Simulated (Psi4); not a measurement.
Geometry relaxation of AlCl (part 1 of 4)

The run: geometry relaxation of AlCl (aluminium monochloride). Method and program: wB97X-D/cc-pVDZ, RKS (Psi4 1.11).

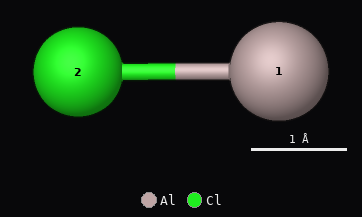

Fig. 1: The structure as given in the input (ball-and-stick view, seen on its broad side; atoms are numbered from 1 in the order of the input). Sticks mark near contacts.

### Input (job.inp)
```
memory 1600 MB

molecule molecule1 {
  0 1
  Al     0.000000     0.000000     0.000000
  Cl     0.000000     0.000000     2.130113
  symmetry c1
}

set {
  reference rks
  puream true
  scf_type pk
  dft_radial_points 99
  dft_spherical_points 590
  g_convergence gau_tight
  geom_maxiter 50
}

e_tot, wfn = opt('wb97x-d/cc-pVDZ', return_wfn=True)
print_variables()
```

Hardware: 1 thread of Intel Xeon (Granite Rapids), 16 GiB of memory available, shared host.

Launch command:
```bash
psi4 -n 1 job.inp job.out
```

### Output
```
Psi4 1.11 release

gradient() will perform analytic gradient computation.

   => Loading Basis Set <=

    Name: CC-PVDZ
    Role: ORBITAL
    Keyword: BASIS

   => WB97X-D: Empirical Dispersion <=

    Chai and Head-Gordon Dispersion Correction

        s6 =       1.000000

         ---------------------------------------------------------
                                   SCF
                              RKS Reference
                        1 Threads,   1525 MiB Core
         ---------------------------------------------------------

  ==> Geometry <==

    Molecular point group: c1
    Full point group: C_inf_v

    Geometry (in Angstrom), charge = 0, multiplicity = 1:

       Center              X                  Y                   Z               Mass
    ------------   -----------------  -----------------  -----------------  -----------------
         AL           0.000000000000     0.000000000000    -1.202375097812    26.981538530000
         CL           0.000000000000     0.000000000000     0.927737902188    34.968852682000

  Running in c1 symmetry.

  Rotational constants: A = ************  B =      0.24394  C =      0.24394 [cm^-1]
  Rotational constants: A = ************  B =   7313.20712  C =   7313.20712 [MHz]
  Nuclear repulsion =   54.902328448335837

  Charge       = 0
  Multiplicity = 1
  Electrons    = 30
  Nalpha       = 15
  Nbeta        = 15

  ==> Algorithm <==

  SCF Algorithm Type is PK.
  DIIS enabled.
  MOM disabled.
  Fractional occupation disabled.
  Guess Type is SAD.
  Energy threshold   = 1.00e-08
  Density threshold  = 1.00e-08
  Integral threshold = 1.00e-12

  ==> Primary Basis <==

  Basis Set: CC-PVDZ
    Blend: CC-PVDZ
    Number of shells: 16
    Number of basis functions: 36
    Number of Cartesian functions: 38
    Spherical Harmonics?: true
    Max angular momentum: 2

  ==> DFT Potential <==

   => LibXC <=

    Version 7.1.2

   => Composite Functional: WB97X-D <=

    wB97X-D Hyb-GGA Exchange-Correlation Functional

    Deriv               =              1
    GGA                 =           TRUE
    Meta                =          FALSE

    Exchange Hybrid     =           TRUE
    MP2 Hybrid          =          FALSE

   => Exchange-Correlation Functionals <=

    1.0000   wB97X-D range-separated functional

   => Exact (HF) Exchange <=

    0.7780            HF,LR [omega = 0.2000]
    0.2220               HF

   => LibXC Density Thresholds  <==

    XC_HYB_GGA_XC_WB97X_D:  1.00E-14

   => Molecular Quadrature <=

    Radial Scheme          =       TREUTLER
    Pruning Scheme         =           NONE
    Nuclear Scheme         =       TREUTLER

    Blocking Scheme        =         OCTREE
    BS radius alpha        =              1
    Pruning alpha          =              1
    Radial Points          =             99
    Spherical Points       =            590
    Total Points           =         109295
    Total Blocks           =            945
    Max Points             =            256
    Max Functions          =             36
    Weights Tolerance      =       1.00E-15

  ==> Integral Setup <==

  Using in-core PK algorithm.
   Calculation information:
      Number of atoms:                   2
      Number of AO shells:              16
      Number of primitives:            100
      Number of atomic orbitals:        38
      Number of basis functions:        36

      Integral cutoff                 1.00e-12
      Number of threads:                 1

  Performing in-core PK
  Using 666333 doubles for integral storage.
  We computed 9316 shell quartets total.
  Whereas there are 9316 unique shell quartets.

  Computing range-separated integrals for PK
  We computed 9316 wK shell quartets total.
  Whereas there are 9316 wK unique shell quartets.

  ==> DiskJK: Disk-Based J/K Matrices <==

    J tasked:                  Yes
    K tasked:                  Yes
    wK tasked:                 Yes
    Omega:               2.000E-01
    Memory [MiB]:             1035
    Schwarz Cutoff:          1E-12

  Cached 100.0% of DFT collocation blocks in 0.106 [GiB].

  Minimum eigenvalue in the overlap matrix is 3.0342389721E-02.
  Reciprocal condition number of the overlap matrix is 1.0695535107E-02.
    Using symmetric orthogonalization.

  ==> Pre-Iterations <==

  SCF Guess: Superposition of Atomic Densities via on-the-fly atomic UHF (no occupation information).

   -------------------------
    Irrep   Nso     Nmo
   -------------------------
     A         36      36
   -------------------------
    Total      36      36
   -------------------------

  ==> Iterations <==

                        Total Energy        Delta E     RMS |[F,P]|

   @RKS iter SAD:  -702.20143338032165   -7.02201e+02   0.00000e+00
   @RKS iter   1:  -702.64973279068352   -4.48299e-01   5.62752e-03 ADIIS/DIIS
   @RKS iter   2:  -702.66212553849482   -1.23927e-02   3.99694e-03 ADIIS/DIIS
   @RKS iter   3:  -702.67364453776224   -1.15190e-02   2.38473e-04 ADIIS/DIIS
   @RKS iter   4:  -702.67369777040517   -5.32326e-05   6.95458e-05 DIIS
   @RKS iter   5:  -702.67370300503671   -5.23463e-06   1.18040e-05 DIIS
   @RKS iter   6:  -702.67370330262986   -2.97593e-07   2.50529e-06 DIIS
   @RKS iter   7:  -702.67370331820825   -1.55784e-08   2.95683e-07 DIIS
   @RKS iter   8:  -702.67370331850327   -2.95017e-10   5.67897e-08 DIIS
   @RKS iter   9:  -702.67370331851589   -1.26192e-11   5.94448e-09 DIIS
  Energy and wave function converged.

  ==> Post-Iterations <==

   Electrons on quadrature grid:
      Ntotal   =   30.0000002284 ; deviation = 2.284e-07

    Orbital Energies [Eh]
    ---------------------

    Doubly Occupied:

       1A   -101.690700     2A    -56.238386     3A     -9.565068
       4A     -7.307273     5A     -7.304854     6A     -7.304854
       7A     -4.285783     8A     -2.825057     9A     -2.825057
      10A     -2.821554    11A     -0.900967    12A     -0.492059
      13A     -0.410113    14A     -0.410113    15A     -0.321930

    Virtual:

      16A      0.001170    17A      0.001170    18A      0.085833
      19A      0.225062    20A      0.278018    21A      0.278018
      22A      0.303103    23A      0.330511    24A      0.330512
      25A      0.352575    26A      0.352575    27A      0.421904
      28A      0.677585    29A      0.677585    30A      0.727896
      31A      0.834997    32A      0.835001    33A      0.878338
      34A      0.939522    35A      0.939522    36A      1.288842

    Final Occupation by Irrep:
              A
    DOCC [    15 ]
    NA   [    15 ]
    NB   [    15 ]

  @RKS Final Energy:  -702.67370331851589

   => Energetics <=

    Nuclear Repulsion Energy =             54.9023284483358367
    One-Electron Energy =               -1082.2133674544963924
    Two-Electron Energy =                 358.8239400747265222
    DFT Exchange-Correlation Energy =     -34.1865759195664651
    Empirical Dispersion Energy =          -0.0000284675153104
    VV10 Nonlocal Energy =                  0.0000000000000000
    Total Energy =                       -702.6737033185158907

Computation Completed

Properties will be evaluated at   0.000000,   0.000000,   0.000000 [a0]

Properties computed using the SCF density matrix

 Multipole Moments:

 ------------------------------------------------------------------------------------
     Multipole            Electronic (a.u.)      Nuclear  (a.u.)        Total (a.u.)
 ------------------------------------------------------------------------------------

 L = 1.  Multiply by 2.5417464519 to convert [e a0] to [Debye]
 Dipole X            :         -0.0000000            0.0000000           -0.0000000
 Dipole Y            :         -0.0000000            0.0000000           -0.0000000
 Dipole Z            :         -0.8220661            0.2658241           -0.5562420
 Magnitude           :                                                    0.5562420

 ------------------------------------------------------------------------------------

	total time  =          4 seconds =       0.07 minutes

         ------------------------------------------------------------
                                   SCF GRAD
         ------------------------------------------------------------

  ==> Geometry <==

    Molecular point group: c1
    Full point group: C_inf_v

    Geometry (in Angstrom), charge = 0, multiplicity = 1:

       Center              X                  Y                   Z               Mass
    ------------   -----------------  -----------------  -----------------  -----------------
         AL           0.000000000000     0.000000000000    -1.202375097812    26.981538530000
         CL           0.000000000000     0.000000000000     0.927737902188    34.968852682000

  Nuclear repulsion =   54.902328448335837

  ==> Basis Set <==

  Basis Set: CC-PVDZ
    Blend: CC-PVDZ
    Number of shells: 16
    Number of basis functions: 36
    Number of Cartesian functions: 38
    Spherical Harmonics?: true
    Max angular momentum: 2

  ==> DirectJKGrad: Integral-Direct SCF Gradients <==

    Gradient:                    1
    J tasked:                  Yes
    K tasked:                  Yes
    wK tasked:                 Yes
    Omega:               2.000E-01
    Integrals threads:           1
    Schwarz Cutoff:          1E-12

   => Molecular Quadrature <=

    Radial Scheme          =       TREUTLER
    Pruning Scheme         =           NONE
    Nuclear Scheme         =       TREUTLER

    Blocking Scheme        =         OCTREE
    BS radius alpha        =              1
    Pruning alpha          =              1
    Radial Points          =             99
    Spherical Points       =            590
    Total Points           =         109295
    Total Blocks           =            945
    Max Points             =            256
    Max Functions          =             36
    Weights Tolerance      =       1.00E-15

  -Total Gradient:
     Atom            X                  Y                   Z
    ------   -----------------  -----------------  -----------------
       1        0.000000000000     0.000000000000     0.014069558680
       2        0.000000000000    -0.000000000000    -0.014089104591

	total time  =          5 seconds =       0.08 minutes

    			-----------------------------------------

    			 OPTKING 3.0: for geometry optimizations

    			        with contributions from

    			-----------------------------------------

	                            ===> Fragment 1 <==

	 Z (Atomic Numbers)          Masses                          Geom
	      13.000000            26.981539          0.00000000  0.00000000 -2.27215963
	      17.000000            34.968853          0.00000000  0.00000000  1.75317055

	 - Coordinate -           - BOHR/RAD -       - ANG/DEG -
	 R(1,2)           =         4.025330           2.130113

	        --- Internal Coordinate Step in ANG or DEG, aJ/ANG or AJ/DEG ---
	-------------------------------------------------------------------------------
	           Coordinate      Previous         Force          Change          New
	           ----------      --------        ------          ------        ------
	               R(1,2)       2.13011        0.11600        0.03210       2.16221
	-------------------------------------------------------------------------------

	                                 ==> Convergence Check <==

	Measures of convergence in internal coordinates in au.

	Criteria marked as inactive (o), active & met (*), and active & unmet ( ).

	----------------------------------------------------------------------------------------------~
	   Step    Total Energy     Delta E     Max Force     RMS Force      Max Disp      RMS Disp   ~
	----------------------------------------------------------------------------------------------~
	  Convergence Criteria              o    1.50e-05 *    1.00e-05 *    6.00e-05 *    4.00e-05 *~
	----------------------------------------------------------------------------------------------~
	     1    -702.67370332   -7.03e+02 o    1.41e-02      1.41e-02      6.07e-02      6.07e-02    ~
	----------------------------------------------------------------------------------------------

Next Geometry in Ang
	Fragment 1 (Ang)

	   Al   0.0000000000   0.0000000000  -1.2184258434
	   Cl   0.0000000000   0.0000000000   0.9437886478

    Structure for next step:
    Molecular point group: c1
    Full point group: C_inf_v

    Geometry (in Angstrom), charge = 0, multiplicity = 1:

    AL           0.000000000000     0.000000000000    -1.220495279064
    CL           0.000000000000     0.000000000000     0.941719212158

gradient() will perform analytic gradient computation.

  ==> Geometry <==

    Molecular point group: c1
    Full point group: C_inf_v

    Geometry (in Angstrom), charge = 0, multiplicity = 1:

       Center              X                  Y                   Z               Mass
    ------------   -----------------  -----------------  -----------------  -----------------
         AL           0.000000000000     0.000000000000    -1.220495279064    26.981538530000
         CL           0.000000000000     0.000000000000     0.941719212158    34.968852682000

  Running in c1 symmetry.

  Rotational constants: A = ************  B =      0.23675  C =      0.23675 [cm^-1]
  Rotational constants: A = ************  B =   7097.66687  C =   7097.66687 [MHz]
  Nuclear repulsion =   54.087216616500932

  Charge       = 0
  Multiplicity = 1
  Electrons    = 30
  Nalpha       = 15
  Nbeta        = 15

  ==> Algorithm <==

  SCF Algorithm Type is PK.
  DIIS enabled.
  MOM disabled.
  Fractional occupation disabled.
  Guess Type is READ.
  Energy threshold   = 1.00e-08
  Density threshold  = 1.00e-08
  Integral threshold = 1.00e-12

   => Molecular Quadrature <=

    Radial Scheme          =       TREUTLER
    Pruning Scheme         =           NONE
    Nuclear Scheme         =       TREUTLER

    Blocking Scheme        =         OCTREE
    BS radius alpha        =              1
    Pruning alpha          =              1
    Radial Points          =             99
    Spherical Points       =            590
    Total Points           =         109301
    Total Blocks           =            948
    Max Points             =            256
    Max Functions          =             36
    Weights Tolerance      =       1.00E-15

   => Loading Basis Set <=

    Name: CC-PVDZ
    Role: ORBITAL
    Keyword: BASIS

  Reading orbitals from file scr/job.molecule1.5977.180.npy, no projection.

  ==> DiskJK: Disk-Based J/K Matrices <==

    J tasked:                  Yes
    K tasked:                  Yes
    wK tasked:                 Yes
    Omega:               2.000E-01
    Memory [MiB]:             1035
    Schwarz Cutoff:          1E-12

  Cached 100.0% of DFT collocation blocks in 0.106 [GiB].

  Minimum eigenvalue in the overlap matrix is 3.1481813841E-02.
  Reciprocal condition number of the overlap matrix is 1.1164281534E-02.
    Using symmetric orthogonalization.

  ==> Pre-Iterations <==

  SCF Guess: Orbitals guess was supplied from a previous computation.

   -------------------------------------------------------
    Irrep   Nso     Nmo     Nalpha   Nbeta   Ndocc  Nsocc
   -------------------------------------------------------
     A         36      36      15      15      15       0
   -------------------------------------------------------
    Total      36      36      15      15      15       0
   -------------------------------------------------------

  ==> Iterations <==

                        Total Energy        Delta E     RMS |[F,P]|
```

The Psi4 run behind this (2 atoms in its input) took 47 s of wall time on one thread of Intel Xeon 6975P-C (Granite Rapids). The machine was shared with other jobs, which can slow a run.
